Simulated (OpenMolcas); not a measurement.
Single-point calculation of AlH$_{2}$Cl

The run: single-point calculation of AlH$_{2}$Cl, SMILES [H][Al]([H])[Cl]. Method and program: HF/STO-3G, RHF (OpenMolcas 26.06).

A bond length was changed on purpose from its optimised value.

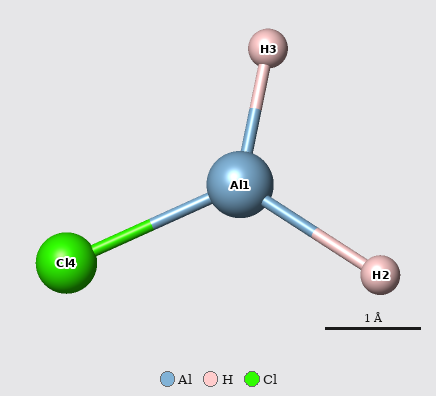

Figure 1. The structure (ball-and-stick view, seen at a tilt; atoms are numbered from 1 in the order of the input). Sticks mark near contacts. Bond lengths as drawn: Al–Cl 2.01 Å and Al–H 1.54 to 1.92 Å.

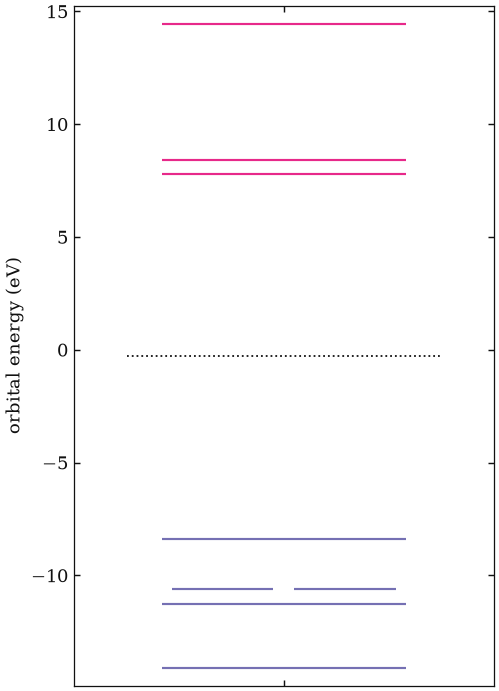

Figure 2. Orbital energies near the frontier; the dotted line parts filled from empty levels, and levels within 0.02 eV of each other stand side by side. Highest filled −8.38 eV, lowest empty 7.79 eV, 16.17 eV apart.

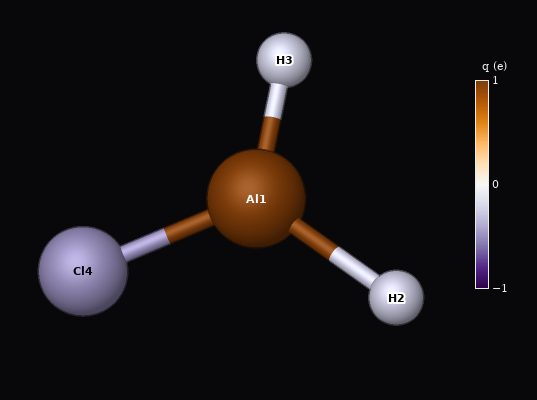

Figure 3. Mulliken charges, as the colour of each atom (ball-and-stick view, seen at a tilt; atoms are numbered from 1 in the order of the input). By element: Al +0.98, H −0.25 to −0.24 and Cl −0.49 e.

These pictures come from the run below.

### Input
```
* AlClH2 Hartree-Fock
&GATEWAY
BasLib = $CurrDir
Coord = coord.xyz
Basis = STO-3G
Group = NoSym
&SEWARD
&SCF
PrOrbitals = 1 1
```

### File coord.xyz
```
4

Al    -0.334495     0.076288    -0.006077
H      1.587020     0.109500     0.013310
H     -1.035365     1.444798    -0.023377
Cl    -1.369985    -1.650522     0.004523
```

Launched with:
```bash
export MOLCAS_MEM=1860
pymolcas step1.input > step1.log
```

### The program's output
```
--- Start Module: gateway ---

                                              &GATEWAY

                       available to each process: 1.9 GB of memory, 1 thread

 Basis Set     1 Label: AL.STO-3G
 Basis set is read from library:.
 basistype.tbl is not found

 Basis Set     2 Label: H.STO-3G
 Basis set is read from library:.
 basistype.tbl is not found

 Basis Set     3 Label: CL.STO-3G
 Basis set is read from library:.
 basistype.tbl is not found

++    Symmetry information:
      ---------------------

                    Character Table for C1

                             E
                    a        1  x, y, xy, Rz, z, xz, Ry, yz, Rx, I
--

++    Basis set information:
      ----------------------

      Basis set label: AL.STO-3G.........

      Electronic valence basis set:
      ------------------
      Associated Effective Charge  13.000000 au
      Associated Actual Charge     13.000000 au
      Nuclear Model: Point charge

      Shell  nPrim  nBasis  Cartesian Spherical Contaminant
         s       9       3        X
         p       6       2        X

      Basis set label: H.STO-3G.........

      Electronic valence basis set:
      ------------------
      Associated Effective Charge   1.000000 au
      Associated Actual Charge      1.000000 au
      Nuclear Model: Point charge

      Shell  nPrim  nBasis  Cartesian Spherical Contaminant
         s       3       1        X

      Basis set label: CL.STO-3G.........

      Electronic valence basis set:
      ------------------
      Associated Effective Charge  17.000000 au
      Associated Actual Charge     17.000000 au
      Nuclear Model: Point charge

      Shell  nPrim  nBasis  Cartesian Spherical Contaminant
         s       9       3        X
         p       6       2        X
--

++    Molecular structure info:
      -------------------------

                    ************************************************
                    **** Cartesian Coordinates / bohr, angstrom ****
                    ************************************************

     Center  Label                x              y              z                     x              y              z
        1      AL1             -0.632104       0.144163      -0.011484             -0.334495       0.076288      -0.006077
        2      H2               2.999033       0.206925       0.025152              1.587020       0.109500       0.013310
        3      H3              -1.956556       2.730273      -0.044176             -1.035365       1.444798      -0.023377
        4      CL4             -2.588896      -3.119035       0.008547             -1.369985      -1.650522       0.004523

                    ***************************************
                    *    InterNuclear Distances / bohr    *
                    ***************************************

               1 AL1           2 H2            3 H3            4 CL4
    1 AL1      0.000000
    2 H2       3.631864        0.000000
    3 H3       2.905719        5.561471        0.000000
    4 CL4      3.804983        6.502864        5.883624        0.000000

                    *******************************************
                    *    InterNuclear Distances / angstrom    *
                    *******************************************

               1 AL1           2 H2            3 H3            4 CL4
    1 AL1      0.000000
    2 H2       1.921900        0.000000
    3 H3       1.537640        2.943004        0.000000
    4 CL4      2.013511        3.441167        3.113480        0.000000
--

            Nuclear Potential Energy             71.81850593 au

--- Stop Module: gateway /rc=_RC_ALL_IS_WELL_ ---

--- Start Module: seward ---

                                              &SEWARD

                       available to each process: 1.9 GB of memory, 1 thread

               SEWARD will generate:
                  Multipole Moment integrals up to order  2
                  Kinetic Energy integrals
                  Nuclear Attraction integrals (point charge)
                  One-Electron Hamiltonian integrals
                  Velocity integrals
                  Orbital angular momentum around ( -1.6655  -1.5980  -0.0005 )
                  Velocity quadrupole around ( -1.6655  -1.5980  -0.0005 )
                  Two-Electron Repulsion integrals

                   Integrals are discarded if absolute value <: 1.00E-14
                   Integral cutoff threshold is set to       <: 1.00E-16

            Nuclear Potential Energy             71.81850593 au

      Basis set specifications :
      Symmetry species         a
      Basis functions           20

--- Stop Module: seward /rc=_RC_ALL_IS_WELL_ ---

--- Start Module: scf ---

                                                &SCF

                       available to each process: 1.9 GB of memory, 1 thread

++    Input section:
      --------------

      Header of the integral files:

      Cartesian coordinates in angstrom:
      -----------------------------------------------------
      No.  Label        X            Y            Z
      -----------------------------------------------------
       1   AL1       -0.33449500   0.07628800  -0.00607700
       2   H2         1.58702000   0.10950000   0.01331000
       3   H3        -1.03536500   1.44479800  -0.02337700
       4   CL4       -1.36998500  -1.65052200   0.00452300
      -----------------------------------------------------
      Nuclear repulsion energy =   71.81850593
--

++    Orbital specifications:
      -----------------------

      Symmetry species               1
                                     a
      Frozen orbitals                0
      Occupied orbitals             16
      Secondary orbitals             4
      Deleted orbitals               0
      Total number of orbitals      20
      Number of basis functions     20
--

      Molecular charge                           0.000

++    Optimization specifications:
      ----------------------------

      SCF Algorithm: Conventional
      Minimized density differences are used
      Number of density matrices in core                 5
      Maximum number of NDDO SCF iterations            400
      Maximum number of HF SCF iterations              400
      Threshold for SCF energy change             1.00E-09
      Threshold for density matrix                1.00E-04
      Threshold for Fock matrix                   1.50E-04
      Threshold for linear dependence             1.00E-09
      Threshold at which DIIS is turned on        1.50E-01
      Maximum depth in the DIIS procedure                5
      Maximum depth in the BFGS Hessian update          30
      Threshold at which QNR/C2DIIS is turned on  7.50E-02
      Threshold for Norm(delta) (QNR/C2DIIS)      1.00E-03
      All orbitals punched on: SCFORB
--

      Input vectors read from INPORB
      Orbital file label: *Guess orbitals

++ Convergence information
                                   SCF        iterations: Energy and convergence statistics

Iter     Tot. SCF        One-elec.       Two-elec.     Energy      Max Dij or  Max Fij      DNorm      TNorm      AccCon     Time
         Energy          Energy          Energy        Change      Delta Norm                                                in Sec.
   1  -694.607452365 -1107.350686623   340.924728323   0.00E+00    3.13E-01*   1.09E-01*    8.82E+00   9.91E+01   None         0.
   2  -694.768652118 -1109.381224494   342.794066442  -1.61E-01*   1.35E-02*   1.97E-02*    1.44E+00   9.93E+01   EDIIS        0.
   3  -694.769794620 -1109.287108446   342.698807892  -1.14E-03*   2.81E-03*   1.46E-03*    9.91E-02   9.93E+01   c2DIIS       0.
   4  -694.769815704 -1109.320569316   342.732247677  -2.11E-05*   5.39E-04    3.32E-04*    9.89E-03   9.93E+01   QNRc2DIIS    0.
   5  -694.769816500 -1109.320074821   342.731752387  -7.96E-07*   2.00E-04    6.50E-05     1.17E-03   9.93E+01   QNRc2DIIS    0.
   6  -694.769816558 -1109.320903252   342.732580760  -5.81E-08*   2.59E-05    1.04E-05     2.02E-04   9.93E+01   QNRc2DIIS    0.
   7  -694.769816559 -1109.320842062   342.732519568  -1.15E-09*   8.69E-06    2.82E-06     2.10E-05   9.93E+01   QNRc2DIIS    0.
   8  -694.769816559 -1109.320832557   342.732510064  -8.82E-11    8.02E-07    2.25E-07     5.06E-04   9.93E+01   QNRc2DIIS    0.

       Convergence after   8 Iterations
--

 *****************************************************************************************************************************
 *                                             SCF/KS-DFT Program, Final results                                             *
 *                                                       Final Results                                                       *
 *****************************************************************************************************************************

::    Total SCF energy                               -694.7698165590
      One-electron energy                           -1109.3208325575
      Two-electron energy                             342.7325100638
      Nuclear repulsion energy                         71.8185059347
      Kinetic energy (interpolated)                   683.5494919846
      Virial theorem                                    1.0164147947
      Total spin, S(S+1)                                0.0000000000
      Total spin, S                                     0.0000000000
      Max non-diagonal density matrix element           0.0000007628
      Max non-diagonal Fock matrix element              0.0000000802

      All orbitals with orbital energies smaller than  E(LUMO)+0.5 are printed

++    Molecular orbitals:
      -------------------

      Title: SCF orbitals

      Molecular orbitals for symmetry species 1: a

          Orbital            1         2         3         4         5         6         7         8         9        10
          Energy         -103.6092  -57.8798  -10.3058   -7.7490   -7.7447   -7.7443   -4.8013   -3.0295   -3.0284   -3.0269
          Occ. No.          2.0000    2.0000    2.0000    2.0000    2.0000    2.0000    2.0000    2.0000    2.0000    2.0000

          Orbital           11        12        13        14        15        16        17        18        19        20
          Energy           -0.9886   -0.5177   -0.4138   -0.3906   -0.3904   -0.3079    0.2862    0.3086    0.5312    0.6403
          Occ. No.          2.0000    2.0000    2.0000    2.0000    2.0000    2.0000    0.0000    0.0000    0.0000    0.0000

--

++    Molecular charges:
      ------------------

      Mulliken charges per centre and basis function type
      ---------------------------------------------------

                AL1     H2      H3      CL4
      1s       4.9782  1.2546  1.2400  5.9878
      2px      2.5277  0.0000  0.0000  3.8663
      2pz      2.0641  0.0000  0.0000  3.9360
      2py      2.4476  0.0000  0.0000  3.6977
      Total   12.0175  1.2546  1.2400 17.4878

      N-E      0.9825 -0.2546 -0.2400 -0.4878

      Total electronic charge=   32.000000

      Total            charge=   -0.000000
--

++    Molecular properties:
      ---------------------

      Charge (e):
                      =   -0.0000
      Dipole Moment (debye):
      Origin of the operator (angstrom)=   -0.8813   -0.8456   -0.0002
                   X=  6.3595E-01               Y=  1.9713E+00               Z= -2.9842E-02           Total=  2.0716E+00
      Quadrupole Moment (debye*angstrom):
      Origin of the operator (angstrom)=   -0.8813   -0.8456   -0.0002
                  XX= -2.7727E+01              XY= -1.4783E+00              XZ= -6.1402E-02              YY= -2.6824E+01
                  YZ=  4.5568E-02              ZZ= -1.9850E+01
      In traceless form (debye*angstrom)
                  XX= -4.3902E+00              XY= -2.2175E+00              XZ= -9.2104E-02              YY= -3.0351E+00
                  YZ=  6.8352E-02              ZZ=  7.4253E+00
--

--- Stop Module: scf /rc=_RC_ALL_IS_WELL_ ---

.##################.
.# Happy landing! #.
.##################.

    Timing: Wall=1.14 User=0.89 System=0.25
```

### Summary

```tsv
quantity	value
outcome	converged
total energy	−694.769817 hartree
basis functions	20
HOMO	−8.38 eV
LUMO	7.79 eV
dipole moment	2.07 debye
hardware	1 thread of Arm Neoverse V2, 24 GiB of memory available, shared host
wall time	1.3 s
peak memory	0.37 GiB
```
